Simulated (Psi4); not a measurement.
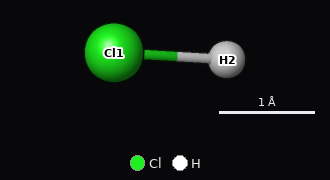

**Figure 1.** The structure (ball-and-stick view, seen at a tilt; atoms are numbered from 1 in the order of the input). Bond lengths as drawn: Cl–H 1.28 Å.

Single-point calculation of HCl (part 1 of 2)

The run: single-point calculation of HCl. Method and program: BCCD/def2-SVP, RHF (Psi4 1.11).

The geometry comes from this level: PBE0-D4/def2-TZVP.

**What the program printed**
```
Psi4 1.11 release

   => Loading Basis Set <=

    Name: DEF2-SVP
    Role: ORBITAL
    Keyword: BASIS

         ---------------------------------------------------------
                                   SCF
                              RHF Reference
                        1 Threads,   1525 MiB Core
         ---------------------------------------------------------

  ==> Geometry <==

    Molecular point group: c2v
    Full point group: C_inf_v

    Geometry (in Bohr), charge = 0, multiplicity = 1:

       Center              X                  Y                   Z               Mass
    ------------   -----------------  -----------------  -----------------  -----------------
         CL           0.000000000000    -0.000000000000     0.067695947906    34.968852682000
         H            0.000000000000     0.000000000000    -2.348869648775     1.007825032230

  Running in c2v symmetry.

  Rotational constants: A = ************  B =     10.52329  C =     10.52329 [cm^-1]
  Rotational constants: A = ************  B = 315480.33126  C = 315480.33126 [MHz]
  Nuclear repulsion =    7.034776967508856

  Charge       = 0
  Multiplicity = 1
  Electrons    = 18
  Nalpha       = 9
  Nbeta        = 9

  ==> Algorithm <==

  SCF Algorithm Type is PK.
  DIIS enabled.
  MOM disabled.
  Fractional occupation disabled.
  Guess Type is SAD.
  Energy threshold   = 1.00e-08
  Density threshold  = 1.00e-08
  Integral threshold = 1.00e-12

  ==> Primary Basis <==

  Basis Set: DEF2-SVP
    Blend: DEF2-SVP
    Number of shells: 11
    Number of basis functions: 23
    Number of Cartesian functions: 24
    Spherical Harmonics?: true
    Max angular momentum: 2

  ==> Integral Setup <==

  Using in-core PK algorithm.
   Calculation information:
      Number of atoms:                   2
      Number of AO shells:              11
      Number of primitives:             23
      Number of atomic orbitals:        24
      Number of basis functions:        23

      Integral cutoff                 1.00e-12
      Number of threads:                 1

  Performing in-core PK
  Using 76452 doubles for integral storage.
  We computed 2211 shell quartets total.
  Whereas there are 2211 unique shell quartets.

  ==> DiskJK: Disk-Based J/K Matrices <==

    J tasked:                  Yes
    K tasked:                  Yes
    wK tasked:                  No
    Memory [MiB]:             1144
    Schwarz Cutoff:          1E-12

  Minimum eigenvalue in the overlap matrix is 5.4933655525E-02.
  Reciprocal condition number of the overlap matrix is 1.7898596495E-02.
    Using symmetric orthogonalization.

  ==> Pre-Iterations <==

  SCF Guess: Superposition of Atomic Densities via on-the-fly atomic UHF (no occupation information).

   -------------------------
    Irrep   Nso     Nmo
   -------------------------
     A1        12      12
     A2         1       1
     B1         5       5
     B2         5       5
   -------------------------
    Total      23      23
   -------------------------

  ==> Iterations <==

                        Total Energy        Delta E     RMS |[F,P]|

   @RHF iter SAD:  -459.77181942549294   -4.59772e+02   0.00000e+00
   @RHF iter   1:  -459.91792367472959   -1.46104e-01   1.17538e-02 DIIS/ADIIS
   @RHF iter   2:  -459.93651189652269   -1.85882e-02   3.86876e-03 DIIS/ADIIS
   @RHF iter   3:  -459.93806899539692   -1.55710e-03   8.72936e-04 DIIS/ADIIS
   @RHF iter   4:  -459.93825352841174   -1.84533e-04   1.52099e-04 DIIS/ADIIS
   @RHF iter   5:  -459.93825907189199   -5.54348e-06   1.94741e-05 DIIS
   @RHF iter   6:  -459.93825915294281   -8.10508e-08   3.06509e-06 DIIS
   @RHF iter   7:  -459.93825915454039   -1.59758e-09   6.59421e-07 DIIS
   @RHF iter   8:  -459.93825915459860   -5.82077e-11   1.65756e-07 DIIS
   @RHF iter   9:  -459.93825915460354   -4.94538e-12   3.49672e-08 DIIS
   @RHF iter  10:  -459.93825915460360   -5.68434e-14   1.02180e-08 DIIS
   @RHF iter  11:  -459.93825915460343    1.70530e-13   2.75233e-09 DIIS
  Energy and wave function converged.

  ==> Post-Iterations <==

    Orbital Energies [Eh]
    ---------------------

    Doubly Occupied:

       1A1  -104.795079     2A1   -10.557246     3A1    -8.032531
       1B1    -8.029036     1B2    -8.029036     4A1    -1.102365
       5A1    -0.612956     2B1    -0.464740     2B2    -0.464740

    Virtual:

       6A1     0.162052     7A1     0.513489     8A1     0.719582
       3B2     0.943435     3B1     0.943435     1A2     1.040953
       9A1     1.040953    10A1     1.106275     4B2     1.124900
       4B1     1.124900    11A1     1.441412     5B1     1.839654
       5B2     1.839654    12A1     2.573789

    Final Occupation by Irrep:
             A1    A2    B1    B2
    DOCC [     5,    0,    2,    2 ]
    NA   [     5,    0,    2,    2 ]
    NB   [     5,    0,    2,    2 ]

  @RHF Final Energy:  -459.93825915460343

   => Energetics <=

    Nuclear Repulsion Energy =              7.0347769675088561
    One-Electron Energy =                -649.7706160823679511
    Two-Electron Energy =                 182.7975799602557174
    Total Energy =                       -459.9382591546034291

Computation Completed

Properties will be evaluated at   0.000000,   0.000000,   0.000000 [a0]

Properties computed using the SCF density matrix

 Multipole Moments:

 ------------------------------------------------------------------------------------
     Multipole            Electronic (a.u.)      Nuclear  (a.u.)        Total (a.u.)
 ------------------------------------------------------------------------------------

 L = 1.  Multiply by 2.5417464519 to convert [e a0] to [Debye]
 Dipole X            :          0.0000000            0.0000000            0.0000000
 Dipole Y            :          0.0000000            0.0000000            0.0000000
 Dipole Z            :          0.6420479           -1.1980385           -0.5559906
 Magnitude           :                                                    0.5559906

 ------------------------------------------------------------------------------------

	total time  =          1 seconds =       0.02 minutes
 MINTS: Wrapper to libmints.

   Calculation information:
      Number of threads:                 1
      Number of atoms:                   2
      Number of AO shells:              11
      Number of SO shells:              11
      Number of primitives:             23
      Number of atomic orbitals:        24
      Number of basis functions:        23

      Number of irreps:                  4
      Integral cutoff                 1.00e-12
      Number of functions per irrep: [  12    1    5    5 ]

 OEINTS: Overlap, kinetic, potential, dipole, and quadrupole integrals
         stored in file 35.

      Computing two-electron integrals...done
      Computed 8381 non-zero two-electron integrals.
        Stored in file 33.

	Wfn Parameters:
	--------------------
	Wavefunction         = BCCD
	Number of irreps     = 4
	Number of MOs        = 23
	Number of active MOs = 18
	AO-Basis             = NONE
	Semicanonical        = false
	Reference            = RHF
	Print Level          = 1

	IRREP	# MOs	# FZDC	# DOCC	# SOCC	# VIRT	# FZVR
	-----	-----	------	------	------	------	------
	 A1	   12	    3	    2	    0	    7	    0
	 A2	   1	    0	    0	    0	    1	    0
	 B1	   5	    1	    1	    0	    3	    0
	 B2	   5	    1	    1	    0	    3	    0
	Transforming integrals...
	IWL integrals will be retained.
	(OO|OO)...
	Presorting SO-basis two-electron integrals.
	Sorting File: SO Ints (nn|nn) nbuckets = 1
	Constructing frozen core operators
	Starting first half-transformation.
	Sorting half-transformed integrals.
	First half integral transformation complete.
	Starting second half-transformation.
	Two-electron integral transformation complete.
	(OO|OV)...
	Starting second half-transformation.
	Two-electron integral transformation complete.
	(OO|VV)...
	Starting second half-transformation.
	Two-electron integral transformation complete.
	(OV|OO)...
	Starting first half-transformation.
	Sorting half-transformed integrals.
	First half integral transformation complete.
	Starting second half-transformation.
	Two-electron integral transformation complete.
	(OV|OV)...
	Starting second half-transformation.
	Two-electron integral transformation complete.
	(OV|VV)...
	Starting second half-transformation.
	Two-electron integral transformation complete.
	(VV|OO)...
	Starting first half-transformation.
	Sorting half-transformed integrals.
	First half integral transformation complete.
	Starting second half-transformation.
	Two-electron integral transformation complete.
	(VV|OV)...
	Starting second half-transformation.
	Two-electron integral transformation complete.
	(VV|VV)...
	Starting second half-transformation.
	Two-electron integral transformation complete.
	Frozen core energy     =   -448.75281737878709

	Size of irrep 0 of <ab|cd> integrals:      0.005 (MW) /      0.037 (MB)
	Size of irrep 1 of <ab|cd> integrals:      0.001 (MW) /      0.008 (MB)
	Size of irrep 2 of <ab|cd> integrals:      0.002 (MW) /      0.018 (MB)
	Size of irrep 3 of <ab|cd> integrals:      0.002 (MW) /      0.018 (MB)
	Total:                                     0.010 (MW) /      0.082 (MB)

	Size of irrep 0 of <ia|bc> integrals:      0.001 (MW) /      0.011 (MB)
	Size of irrep 1 of <ia|bc> integrals:      0.000 (MW) /      0.002 (MB)
	Size of irrep 2 of <ia|bc> integrals:      0.001 (MW) /      0.005 (MB)
	Size of irrep 3 of <ia|bc> integrals:      0.001 (MW) /      0.005 (MB)
	Total:                                     0.003 (MW) /      0.024 (MB)

	Size of irrep 0 of tijab amplitudes:       0.000 (MW) /      0.003 (MB)
	Size of irrep 1 of tijab amplitudes:       0.000 (MW) /      0.001 (MB)
	Size of irrep 2 of tijab amplitudes:       0.000 (MW) /      0.002 (MB)
	Size of irrep 3 of tijab amplitudes:       0.000 (MW) /      0.002 (MB)
	Total:                                     0.001 (MW) /      0.007 (MB)

	Nuclear Rep. energy          =      7.03477696750886
	SCF energy                   =   -459.93825915460343
	One-electron energy          =    -31.15083728824368
	Two-electron energy          =     12.93061854491844
	Reference energy             =   -459.93825915460349

	total time  =          0 seconds =       0.00 minutes
            **************************
            *                        *
            *        CCENERGY        *
            *                        *
            **************************

    Nuclear Rep. energy (wfn)     =    7.034776967508856
    SCF energy          (wfn)     = -459.938259154603429
    Reference energy    (file100) = -459.938259154603486

    Input parameters:
    -----------------
    Wave function   =     BCCD
    Reference wfn   =     RHF
    Brueckner       =     Yes
    Brueckner conv. =     5.0e-05
    Memory (Mbytes) =     1600.0
    Maxiter         =     50
    R_Convergence   =     1.0e-07
    E_Convergence   =     1.0e-06
    Restart         =     Yes
    DIIS            =     Yes
    AO Basis        =     NONE
    ABCD            =     NEW
    Cache Level     =     2
    Cache Type      =     LOW
    Print Level     =     1
    Num. of threads =     1
    # Amps to Print =     10
    Print MP2 Amps? =     No
    Analyze T2 Amps =     No
    Print Pair Ener =     No
    Local CC        =     No
    SCS-MP2         =     False
    SCSN-MP2        =     False
    SCS-CCSD        =     False

MP2 correlation energy -0.1449826295176336
                Solving CC Amplitude Equations
                ------------------------------
  Iter             Energy              RMS        T1Diag      D1Diag    New D1Diag    D2Diag
  ----     ---------------------    ---------   ----------  ----------  ----------   --------
     0        -0.144982629517634    0.000e+00    0.000000    0.000000    0.000000    0.110208
     1        -0.158120659163723    3.064e-02    0.003788    0.007244    0.007244    0.124452
     2        -0.161549581633749    9.366e-03    0.004934    0.009783    0.009783    0.130870
     3        -0.161691391726978    1.602e-03    0.005107    0.010258    0.010258    0.131857
     4        -0.161698832422776    3.003e-04    0.005116    0.010280    0.010280    0.132014
     5        -0.161695070528007    5.724e-05    0.005117    0.010282    0.010282    0.132018
     6        -0.161695068318758    9.392e-06    0.005117    0.010282    0.010282    0.132019
     7        -0.161695136641719    2.166e-06    0.005117    0.010282    0.010282    0.132020
     8        -0.161695115001737    5.197e-07    0.005117    0.010282    0.010282    0.132020
     9        -0.161695116418124    1.252e-07    0.005117    0.010282    0.010282    0.132020
    10        -0.161695116453825    2.912e-08    0.005117    0.010282    0.010282    0.132020

    Iterations converged.

    Largest TIA Amplitudes:
              1   5        -0.0096184774
              2   9         0.0055535847
              3  12         0.0055535847
              2   8        -0.0034939454
              3  11        -0.0034939454
              1   2         0.0021990005
              1   4         0.0021402293
              0   4         0.0020943622
              0   1         0.0020920493
              0   2         0.0018981314

    Largest TIjAb Amplitudes:
      1   1   1   1        -0.0510256119
      1   1   0   0        -0.0494799341
      2   2   8   8        -0.0346594707
      3   3  11  11        -0.0346594707
      2   2   3   3        -0.0346318807
      2   2   7   7        -0.0346318807
      3   3   3   3        -0.0346318807
      3   3   7   7        -0.0346318807
      1   1   0   1         0.0331266436
      1   1   1   0         0.0331266436

    SCF energy       (wfn)                    = -459.938259154603429
    Reference energy (file100)                = -459.938259154603486

    Opposite-spin MP2 correlation energy      =   -0.109477291738155
    Same-spin MP2 correlation energy          =   -0.035505337779478
    Singles MP2 correlation energy            =   -0.000000000000000
    MP2 correlation energy                    =   -0.144982629517634
      * MP2 total energy                      = -460.083241784121128

    Opposite-spin CCSD correlation energy     =   -0.127003102767118
    Same-spin CCSD correlation energy         =   -0.034692013686707
    Singles CCSD correlation energy           =    0.000000000000000
    CCSD correlation energy                   =   -0.161695116453825
      * CCSD total energy                     = -460.099954271057300

    Rotating orbitals.  Maximum T1 =  0.009618477419
Brueckner convergence check: False

	Wfn Parameters:
	--------------------
	Wavefunction         = BCCD
	Number of irreps     = 4
	Number of MOs        = 23
	Number of active MOs = 18
	AO-Basis             = NONE
	Semicanonical        = false
	Reference            = RHF
	Print Level          = 1

	IRREP	# MOs	# FZDC	# DOCC	# SOCC	# VIRT	# FZVR
	-----	-----	------	------	------	------	------
	 A1	   12	    3	    2	    0	    7	    0
	 A2	   1	    0	    0	    0	    1	    0
	 B1	   5	    1	    1	    0	    3	    0
	 B2	   5	    1	    1	    0	    3	    0
	Transforming integrals...
	IWL integrals will be retained.
	(OO|OO)...
	Presorting SO-basis two-electron integrals.
	Sorting File: SO Ints (nn|nn) nbuckets = 1
	Constructing frozen core operators
	Starting first half-transformation.
	Sorting half-transformed integrals.
	First half integral transformation complete.
	Starting second half-transformation.
	Two-electron integral transformation complete.
	(OO|OV)...
	Starting second half-transformation.
	Two-electron integral transformation complete.
	(OO|VV)...
	Starting second half-transformation.
	Two-electron integral transformation complete.
	(OV|OO)...
	Starting first half-transformation.
	Sorting half-transformed integrals.
	First half integral transformation complete.
	Starting second half-transformation.
	Two-electron integral transformation complete.
	(OV|OV)...
	Starting second half-transformation.
	Two-electron integral transformation complete.
	(OV|VV)...
	Starting second half-transformation.
	Two-electron integral transformation complete.
	(VV|OO)...
	Starting first half-transformation.
	Sorting half-transformed integrals.
	First half integral transformation complete.
	Starting second half-transformation.
	Two-electron integral transformation complete.
	(VV|OV)...
	Starting second half-transformation.
	Two-electron integral transformation complete.
	(VV|VV)...
	Starting second half-transformation.
	Two-electron integral transformation complete.
	Frozen core energy     =   -448.75281737878709

	Size of irrep 0 of <ab|cd> integrals:      0.005 (MW) /      0.037 (MB)
	Size of irrep 1 of <ab|cd> integrals:      0.001 (MW) /      0.008 (MB)
	Size of irrep 2 of <ab|cd> integrals:      0.002 (MW) /      0.018 (MB)
	Size of irrep 3 of <ab|cd> integrals:      0.002 (MW) /      0.018 (MB)
	Total:                                     0.010 (MW) /      0.082 (MB)

	Size of irrep 0 of <ia|bc> integrals:      0.001 (MW) /      0.011 (MB)
	Size of irrep 1 of <ia|bc> integrals:      0.000 (MW) /      0.002 (MB)
	Size of irrep 2 of <ia|bc> integrals:      0.001 (MW) /      0.005 (MB)
	Size of irrep 3 of <ia|bc> integrals:      0.001 (MW) /      0.005 (MB)
	Total:                                     0.003 (MW) /      0.024 (MB)

	Size of irrep 0 of tijab amplitudes:       0.000 (MW) /      0.003 (MB)
	Size of irrep 1 of tijab amplitudes:       0.000 (MW) /      0.001 (MB)
	Size of irrep 2 of tijab amplitudes:       0.000 (MW) /      0.002 (MB)
	Size of irrep 3 of tijab amplitudes:       0.000 (MW) /      0.002 (MB)
	Total:                                     0.001 (MW) /      0.007 (MB)

	Nuclear Rep. energy          =      7.03477696750886
	SCF energy                   =   -459.93825915460343
	One-electron energy          =    -31.18725059414903
	Two-electron energy          =     12.96770506449755
	Reference energy             =   -459.93758594092969

	total time  =          0 seconds =       0.00 minutes
            **************************
            *                        *
            *        CCENERGY        *
            *                        *
            **************************

    Nuclear Rep. energy (wfn)     =    7.034776967508856
    SCF energy          (wfn)     = -460.099954271057300
    Reference energy    (file100) = -459.937585940929694
```

Timing: the Psi4 run behind this (2 atoms in its input) needed 4.8 s (wall time) on one thread of AMD EPYC 7B13 (Zen 3). The command was `psi4 -i calc.in -o calc.out -n 1`. The host was shared with other jobs.
